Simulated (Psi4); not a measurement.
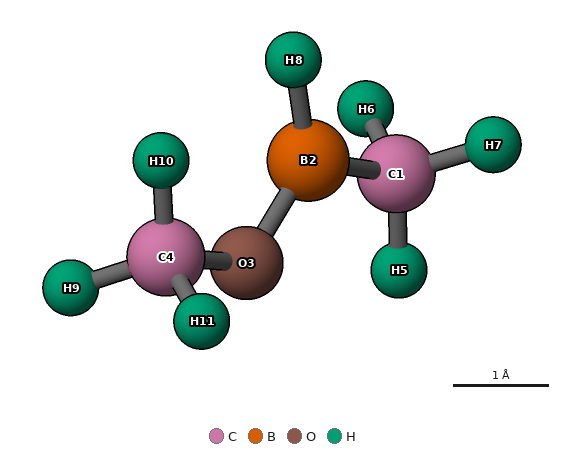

Fig. 1: The structure (ball-and-stick view, seen at a tilt; atoms are numbered from 1 in the order of the input). Bond lengths as drawn: B–C 1.56 Å, B–H 1.21 Å, B–O 1.35 Å, C–H 1.09 to 1.10 Å and C–O 1.41 Å.

# Energy and gradient calculation, with input and output: C₂H₇BO (part 1 of 2)

System: C₂H₇BO, multiplicity 3.
Method: CAM-B3LYP/cc-pVDZ, UKS (Psi4 1.11).

The geometry is that of the parent species in another charge or spin state. The geometry comes from this level: PBE0-D4/def2-TZVP.

The input (job.py)
```python
import psi4

psi4.set_memory(1600000000)
psi4.set_num_threads(1)
psi4.set_output_file('psi4.out', False)

molecule = psi4.geometry("""
0 3
C
B 1 1.560248
O 2 1.34773 1 119.59292
C 3 1.410725 2 122.29076 1 179.86667
H 1 1.091374 2 113.37759 3 0.71452
H 1 1.095634 5 108.7612 2 -123.06998
H 1 1.09594 5 108.65502 6 -114.20035
H 2 1.208086 3 118.35836 4 -0.09506
H 4 1.092179 3 109.03134 2 121.13208
H 4 1.093822 9 109.36554 3 122.01601
H 4 1.092094 9 108.58869 10 119.27445
symmetry c1
no_reorient
no_com
""")

options = {'basis': 'cc-pVDZ', 'reference': 'uks', 'puream': True, 'e_convergence': 1e-09, 'd_convergence': 1e-08, 'scf_type': 'pk', 'dft_radial_points': 99, 'dft_spherical_points': 590, 'maxiter': 100}
psi4.set_options(options)

e_tot, wfn = psi4.gradient('CAM-B3LYP', return_wfn=True)
psi4.oeprop(wfn, 'MAYER_INDICES', 'MULLIKEN_CHARGES', 'LOWDIN_CHARGES', title='CAM-B3LYP')
print('gradient / Eh bohr^-1')
print(e_tot.np.round(6))
print(f'energy = {wfn.energy():.10f} Eh')
```

Hardware: 1 thread of Intel Xeon (Emerald Rapids), 12 GiB of memory available, shared host.

Command:
```bash
python job.py
```

Output
```
Psi4 1.11 release

gradient() will perform analytic gradient computation.

   => Loading Basis Set <=

    Name: CC-PVDZ
    Role: ORBITAL
    Keyword: BASIS

         ---------------------------------------------------------
                                   SCF
                              UKS Reference
                        1 Threads,   1525 MiB Core
         ---------------------------------------------------------

  ==> Geometry <==

    Molecular point group: c1
    Full point group: C1

    Geometry (in Angstrom), charge = 0, multiplicity = 3:

       Center              X                  Y                   Z               Mass
    ------------   -----------------  -----------------  -----------------  -----------------
         C           -0.000857641352     0.625516770874    -1.886459281006    12.000000000000
         B           -0.000857641352     0.625516770874    -0.326211281006    11.009305360000
         O           -0.000857641352    -0.546409881645     0.339344181758    15.994914619570
         C            0.001917484895    -0.612812599790     1.748502797146    12.000000000000
         H           -0.013350279287    -0.376188321638    -2.319504370470     1.007825032230
         H           -0.863318232792     1.184386042776    -2.266249653573     1.007825032230
         H            0.879366625315     1.159125772711    -2.262692130619     1.007825032230
         H           -0.000147551410     1.649486948211     0.314847495624     1.007825032230
         H           -0.881823781648    -1.161774304470     2.080914272047     1.007825032230
         H           -0.002205682880     0.385756892738     2.194920242777     1.007825032230
         H            0.891839642808    -1.153174486985     2.078225238845     1.007825032230

  Running in c1 symmetry.

  Rotational constants: A =      1.21038  B =      0.12876  C =      0.12161 [cm^-1]
  Rotational constants: A =  36286.17194  B =   3859.97823  C =   3645.69407 [MHz]
  Nuclear repulsion =  114.537302889006583

  Charge       = 0
  Multiplicity = 3
  Electrons    = 32
  Nalpha       = 17
  Nbeta        = 15

  ==> Algorithm <==

  SCF Algorithm Type is PK.
  DIIS enabled.
  MOM disabled.
  Fractional occupation disabled.
  Guess Type is SAD.
  Energy threshold   = 1.00e-09
  Density threshold  = 1.00e-08
  Integral threshold = 1.00e-12

  ==> Primary Basis <==

  Basis Set: CC-PVDZ
    Blend: CC-PVDZ
    Number of shells: 45
    Number of basis functions: 91
    Number of Cartesian functions: 95
    Spherical Harmonics?: true
    Max angular momentum: 2

  ==> DFT Potential <==

   => LibXC <=

    Version 7.1.2

   => Composite Functional: CAM-B3LYP <=

    CAM-B3LYP Hyb-GGA Exchange-Correlation Functional

    Deriv               =              1
    GGA                 =           TRUE
    Meta                =          FALSE

    Exchange Hybrid     =           TRUE
    MP2 Hybrid          =          FALSE

   => Exchange Functionals <=

    0.3500         Becke 88 [omega = 0.3300]
    0.4600   Short-range recipe for B88 functional - erf [omega = 0.3300]

   => Exact (HF) Exchange <=

    0.4600            HF,LR [omega = 0.3300]
    0.1900               HF

   => Correlation Functionals <=

    0.1900   Vosko, Wilk & Nusair (VWN5)
    0.8100   Lee, Yang & Parr

   => LibXC Density Thresholds  <==

    XC_HYB_GGA_XC_CAM_B3LYP:  1.00E-14

   => Molecular Quadrature <=

    Radial Scheme          =       TREUTLER
    Pruning Scheme         =           NONE
    Nuclear Scheme         =       TREUTLER

    Blocking Scheme        =         OCTREE
    BS radius alpha        =              1
    Pruning alpha          =              1
    Radial Points          =             99
    Spherical Points       =            590
    Total Points           =         607007
    Total Blocks           =           4280
    Max Points             =            256
    Max Functions          =             91
    Weights Tolerance      =       1.00E-15

  ==> Integral Setup <==

  Using in-core PK algorithm.
   Calculation information:
      Number of atoms:                  11
      Number of AO shells:              45
      Number of primitives:            123
      Number of atomic orbitals:        95
      Number of basis functions:        91

      Integral cutoff                 1.00e-12
      Number of threads:                 1

  Performing in-core PK
  Using 26290173 doubles for integral storage.
  We computed 512100 shell quartets total.
  Whereas there are 536130 unique shell quartets.

  Computing range-separated integrals for PK
  We computed 512100 wK shell quartets total.
  Whereas there are 536130 wK unique shell quartets.

  ==> DiskJK: Disk-Based J/K Matrices <==

    J tasked:                  Yes
    K tasked:                  Yes
    wK tasked:                 Yes
    Omega:               3.300E-01
    Memory [MiB]:              523
    Schwarz Cutoff:          1E-12

  Cached 33.3% of DFT collocation blocks in 0.430 [GiB].

  Minimum eigenvalue in the overlap matrix is 8.0094062601E-03.
  Reciprocal condition number of the overlap matrix is 1.5255129229E-03.
    Using symmetric orthogonalization.

  ==> Pre-Iterations <==

  SCF Guess: Superposition of Atomic Densities via on-the-fly atomic UHF (no occupation information).

   -------------------------
    Irrep   Nso     Nmo
   -------------------------
     A         91      91
   -------------------------
    Total      91      91
   -------------------------

  ==> Iterations <==

                        Total Energy        Delta E     RMS |[F,P]|

   @UKS iter SAD:  -179.60885001050309   -1.79609e+02   0.00000e+00
   @UKS iter   1:  -179.97386124117779   -3.65011e-01   7.12570e-03 ADIIS/DIIS
   @UKS iter   2:  -180.01980285792317   -4.59416e-02   6.50863e-03 ADIIS/DIIS
   @UKS iter   3:  -180.20688781052002   -1.87085e-01   6.73177e-04 ADIIS/DIIS
   @UKS iter   4:  -180.20862831345494   -1.74050e-03   3.37231e-04 ADIIS/DIIS
   @UKS iter   5:  -180.20912388265100   -4.95569e-04   1.82945e-04 ADIIS/DIIS
   @UKS iter   6:  -180.20927098213085   -1.47099e-04   5.10887e-05 DIIS
   @UKS iter   7:  -180.20933694893864   -6.59668e-05   4.71243e-05 DIIS
   @UKS iter   8:  -180.20937434648522   -3.73975e-05   2.40737e-05 DIIS
   @UKS iter   9:  -180.20938878186465   -1.44354e-05   1.23204e-05 DIIS
   @UKS iter  10:  -180.20939253441264   -3.75255e-06   3.73282e-06 DIIS
   @UKS iter  11:  -180.20939279240977   -2.57997e-07   8.10737e-07 DIIS
   @UKS iter  12:  -180.20939280821671   -1.58069e-08   3.40895e-07 DIIS
   @UKS iter  13:  -180.20939281087652   -2.65982e-09   1.27287e-07 DIIS
   @UKS iter  14:  -180.20939281115753   -2.81005e-10   5.05968e-08 DIIS
   @UKS iter  15:  -180.20939281117649   -1.89573e-11   1.89640e-08 DIIS
   @UKS iter  16:  -180.20939281117961   -3.12639e-12   1.07685e-08 DIIS
   @UKS iter  17:  -180.20939281118089   -1.27898e-12   2.74663e-09 DIIS
  Energy and wave function converged.

  ==> Post-Iterations <==

   Electrons on quadrature grid:
      Nalpha   =   17.0000001788 ; deviation = 1.788e-07
      Nbeta    =   15.0000002087 ; deviation = 2.087e-07
      Ntotal   =   32.0000003875 ; deviation = 3.875e-07

   @Spin Contamination Metric:   5.019056949E-03
   @S^2 Expected:                2.000000000E+00
   @S^2 Observed:                2.005019057E+00
   @S   Expected:                1.000000000E+00
   @S   Observed:                1.000000000E+00

    Orbital Energies [Eh]
    ---------------------

    Alpha Occupied:

       1A    -19.244360     2A    -10.320953     3A    -10.258941
       4A     -6.798944     5A     -1.134292     6A     -0.803423
       7A     -0.770322     8A     -0.618312     9A     -0.559877
      10A     -0.538868    11A     -0.514990    12A     -0.466670
      13A     -0.455344    14A     -0.431453    15A     -0.401224
      16A     -0.393978    17A     -0.119412

    Alpha Virtual:

      18A      0.116638    19A      0.128929    20A      0.157078
      21A      0.176177    22A      0.176259    23A      0.182791
      24A      0.192812    25A      0.213918    26A      0.286881
      27A      0.334016    28A      0.364578    29A      0.396579
      30A      0.421924    31A      0.489879    32A      0.497845
      33A      0.531954    34A      0.573922    35A      0.612983
      36A      0.633189    37A      0.662715    38A      0.669086
      39A      0.677410    40A      0.692485    41A      0.693455
      42A      0.723205    43A      0.731977    44A      0.769832
      45A      0.811156    46A      0.867862    47A      0.933347
      48A      0.955793    49A      1.011272    50A      1.076091
      51A      1.186929    52A      1.200738    53A      1.271331
      54A      1.273660    55A      1.317248    56A      1.348919
      57A      1.410556    58A      1.468933    59A      1.499382
      60A      1.601004    61A      1.608178    62A      1.665505
      63A      1.666458    64A      1.701921    65A      1.732680
      66A      1.739990    67A      1.746363    68A      1.761495
      69A      1.784751    70A      1.915462    71A      1.922422
      72A      1.932732    73A      2.056075    74A      2.076396
      75A      2.137629    76A      2.139100    77A      2.212221
      78A      2.227986    79A      2.245866    80A      2.396660
      81A      2.457091    82A      2.481685    83A      2.505230
      84A      2.515167    85A      2.541995    86A      2.617036
      87A      2.907987    88A      3.046017    89A      3.069180
      90A      3.336777    91A      3.387648

    Beta Occupied:

       1A    -19.232579     2A    -10.320529     3A    -10.255077
       4A     -6.789127     5A     -1.109546     6A     -0.789061
       7A     -0.758223     8A     -0.591466     9A     -0.530539
      10A     -0.527312    11A     -0.477143    12A     -0.453008
      13A     -0.427632    14A     -0.389195    15A     -0.367279

    Beta Virtual:

      16A     -0.177728    17A      0.101411    18A      0.118150
      19A      0.134068    20A      0.164185    21A      0.177919
      22A      0.184032    23A      0.187846    24A      0.196291
      25A      0.237777    26A      0.298030    27A      0.351138
      28A      0.402013    29A      0.426533    30A      0.442110
      31A      0.496274    32A      0.514497    33A      0.541617
      34A      0.581183    35A      0.616928    36A      0.642860
      37A      0.674239    38A      0.682248    39A      0.692861
      40A      0.699550    41A      0.710081    42A      0.734669
      43A      0.744555    44A      0.779749    45A      0.851665
      46A      0.892409    47A      0.941603    48A      0.967724
      49A      1.028863    50A      1.096973    51A      1.198280
      52A      1.210193    53A      1.285995    54A      1.293216
      55A      1.335598    56A      1.374839    57A      1.429116
      58A      1.469894    59A      1.504008    60A      1.623507
      61A      1.638095    62A      1.670183    63A      1.675257
      64A      1.708838    65A      1.739633    66A      1.750930
      67A      1.754855    68A      1.769314    69A      1.797065
      70A      1.935766    71A      1.938543    72A      1.940701
      73A      2.067062    74A      2.084424    75A      2.141414
      76A      2.150676    77A      2.227880    78A      2.237152
      79A      2.261393    80A      2.428087    81A      2.460251
      82A      2.486806    83A      2.512598    84A      2.517249
      85A      2.550147    86A      2.626285    87A      2.938508
      88A      3.075186    89A      3.085350    90A      3.360169
      91A      3.406464

    Final Occupation by Irrep:
              A
    DOCC [    15 ]
    SOCC [     2 ]
    NA   [    17 ]
    NB   [    15 ]

  @UKS Final Energy:  -180.20939281118089

   => Energetics <=

    Nuclear Repulsion Energy =            114.5373028890065825
    One-Electron Energy =                -469.8556627446977245
    Two-Electron Energy =                 193.8897209486487441
    DFT Exchange-Correlation Energy =     -18.7807539041384892
    Empirical Dispersion Energy =           0.0000000000000000
    VV10 Nonlocal Energy =                  0.0000000000000000
    Total Energy =                       -180.2093928111808907

  UHF NO Occupations:
  HONO-2 :   15  A 1.9989375
  HONO-1 :   16  A 1.0000000
  HONO-0 :   17  A 1.0000000
  LUNO+0 :   18  A 0.0010625
  LUNO+1 :   19  A 0.0007336
  LUNO+2 :   20  A 0.0003932
  LUNO+3 :   21  A 0.0001136

Computation Completed

Properties will be evaluated at   0.000000,   0.000000,   0.000000 [a0]

Properties computed using the SCF density matrix

 Multipole Moments:

 ------------------------------------------------------------------------------------
     Multipole            Electronic (a.u.)      Nuclear  (a.u.)        Total (a.u.)
 ------------------------------------------------------------------------------------

 L = 1.  Multiply by 2.5417464519 to convert [e a0] to [Debye]
 Dipole X            :         -0.0073426            0.0105267            0.0031841
 Dipole Y            :         -1.0333643            0.9829380           -0.0504263
 Dipole Z            :          0.3205006            0.1444114            0.4649120
 Magnitude           :                                                    0.4676496

 ------------------------------------------------------------------------------------

	total time  =         60 seconds =       1.00 minutes

         ------------------------------------------------------------
                                   SCF GRAD
         ------------------------------------------------------------

  ==> Geometry <==

    Molecular point group: c1
    Full point group: C1

    Geometry (in Angstrom), charge = 0, multiplicity = 3:
```

Run time: the Psi4 run behind this (11 atoms in its input) took 79 s (wall time) on one thread of Intel Xeon Platinum 8559C (Emerald Rapids). The machine was shared with other jobs.
